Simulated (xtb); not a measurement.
# CH3AlClN (SMILES [Cl][Al]1[CH2][NH]1): GFN1-xTB

Wanted: a geometry optimisation of CH3AlClN. 

The calculation is run with xtb 6.7.1.

### Step 1. The molecule

CH3AlClN has 7 atoms, charge 0, and is taken as a singlet. SMILES: `[Cl][Al]1[CH2][NH]1`. All atoms were displaced at random from a relaxed shape. The run starts from this shape.

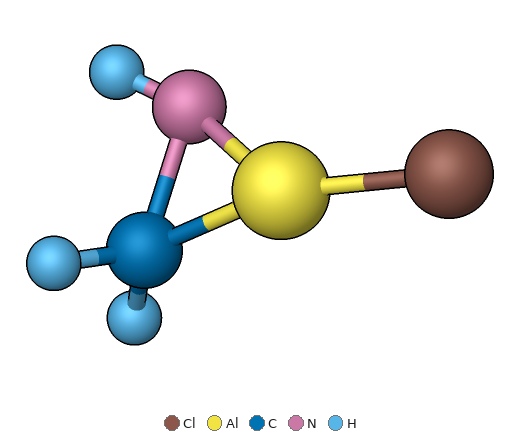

Viewed from a chosen angle; chlorine brown, aluminium yellow, carbon blue, nitrogen pink, hydrogen blue.

### Step 2. A geometry optimisation at GFN1-xTB

File xcontrol:

```
$chrg 0
$spin 0
$end
```

File mol.coord:

```
$coord
     -2.550298788750     -5.294596861454      1.306594437089  cl
     -0.610305949209     -2.074068908083      0.600044736352  al
      0.565368261966      1.309315642708      0.676144007391  c
     -0.091462744432      0.086077024977     -2.102414799952  n
      2.636451402772      1.602109808458      1.146383456243  h
     -0.506635574012      3.452170581728      1.125237420908  h
      0.806591801774      1.224485836974     -3.228937234626  h
$end
```

On the command line:

```sh
$ xtb mol.coord --input xcontrol --opt loose --gfn 1 > run.log 2> xtb.err
```

Log:

```text
* xtb version 6.7.1
[...]
          :  # basis functions                  34          :
[...]
          :  # electrons                        22          :
[...]
          :  Hamiltonian                  GFN1-xTB          :
[...]
          :  net charge                          0          :
          :  unpaired electrons                  0          :
[...]
   *** convergence criteria satisfied after 11 iterations ***
[...]
   *** GEOMETRY OPTIMIZATION CONVERGED AFTER 42 ITERATIONS ***
[...]
   *** convergence criteria satisfied after 3 iterations ***
[...]
         ::                     SUMMARY                     ::
         :::::::::::::::::::::::::::::::::::::::::::::::::::::
         :: total energy             -12.540299272299 Eh    ::
         :: gradient norm              0.001663738940 Eh/a0 ::
         :: HOMO-LUMO gap              2.330783344576 eV    ::
         ::.................................................::
         :: SCC energy               -12.632713766905 Eh    ::
         :: -> electrostatic           0.020534789583 Eh    ::
         :: repulsion energy           0.094658925183 Eh    ::
         :: dispersion energy         -0.002244430577 Eh    ::
         :: halogen bond corr.         0.000000000000 Eh    ::
         :: add. restraining           0.000000000000 Eh    ::
         :: total charge              -0.000000000000 e     ::
         :::::::::::::::::::::::::::::::::::::::::::::::::::::
[...]
        11        2.0000           -0.4104935             -11.1701 (HOMO)
        12                         -0.3248388              -8.8393 (LUMO)
[...]
     #   Z sym  total        # sym  WBO       # sym  WBO       # sym  WBO
 ---------------------------------------------------------------------------
     1  17 cl   1.088 --     2 al   1.062
     2  13 al   1.460 --     1 cl   1.062     4 n    0.353
     3   6 c    3.951 --     4 n    1.963     5 h    0.976     6 h    0.969
     4   7 n    3.268 --     3 c    1.963     7 h    0.925     2 al   0.353
     5   1 h    1.008 --     3 c    0.976
     6   1 h    1.004 --     3 c    0.969
     7   1 h    0.964 --     4 n    0.925
 ---------------------------------------------------------------------------
[...]
          | TOTAL ENERGY              -12.540299272299 Eh   |
          | GRADIENT NORM               0.001663738940 Eh/α |
          | HOMO-LUMO GAP               2.330783344576 eV   |
           -------------------------------------------------
[...]
```

Standard error:

```text
normal termination of xtb
```

Run time: 0.29 s. Hardware: 1 thread of Intel Xeon Platinum 8488C (Sapphire Rapids), shared host.

Steps, from the record of the run:

| step | energy from the first frame kept (eV) |
| --- | --- |
| 0 | 0.0000 |
| 2 | -0.6076 |
| 4 | -0.6709 |
| 6 | -0.7158 |
| 8 | -1.0603 |
| 10 | -1.8844 |
| 12 | -2.3513 |
| 14 | -2.4326 |
| 16 | -2.4153 |
| 18 | -2.5384 |
| 20 | -2.5708 |
| 22 | -2.6893 |
| 24 | -2.7733 |
| 26 | -2.8870 |
| 28 | -2.9610 |
| 30 | -2.9807 |
| 32 | -2.9863 |
| 34 | -2.9913 |
| 36 | -2.9995 |
| 38 | -2.9940 |
| 40 | -3.0029 |
| 41 | -3.0035 |

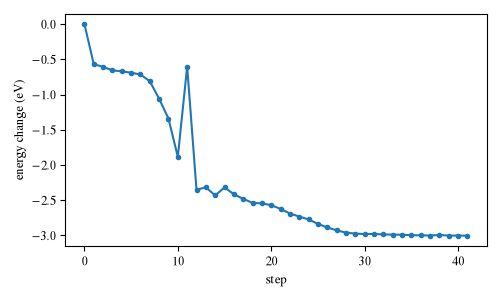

Energy along the run.

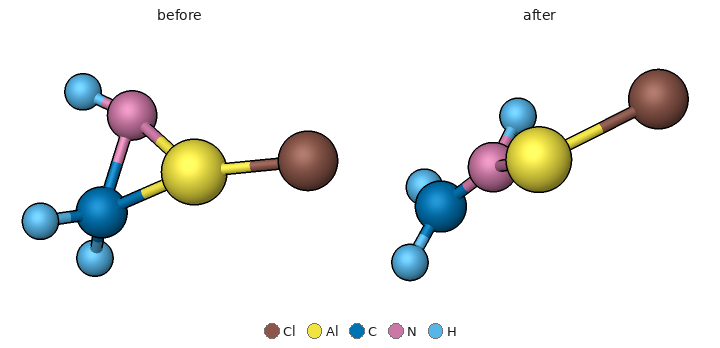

Before and after, at one scale.

After the run. Bond lengths: Cl1–Al2 2.267 Å, C3–N4 1.264 Å, C3–H5 1.085 Å, C3–H6 1.092 Å, N4–H7 1.025 Å. Angles: C3–N4–H7 112.4°, N4–C3–H5 120.7°, N4–C3–H6 122.9°, H5–C3–H6 116.4°.

### Step 3. Outcome

Level: GFN1-xTB.

| quantity | value |
| --- | --- |
| total energy at the end | -12.54030 Eh |
| dipole moment | 7.48 D |
| HOMO energy | -11.17 eV |
| LUMO energy | -8.84 eV |
| HOMO–LUMO gap | 2.33 eV |
| dispersion energy | -5.89 kJ/mol |

At the final geometry: Bond lengths: Cl1–Al2 2.267 Å, C3–N4 1.264 Å, C3–H5 1.085 Å, C3–H6 1.092 Å, N4–H7 1.025 Å. Angles: C3–N4–H7 112.4°, N4–C3–H5 120.7°, N4–C3–H6 122.9°, H5–C3–H6 116.4°. The optimisation took 42 steps and changed the energy by -3.003 eV. Bonds broke or formed on the way.
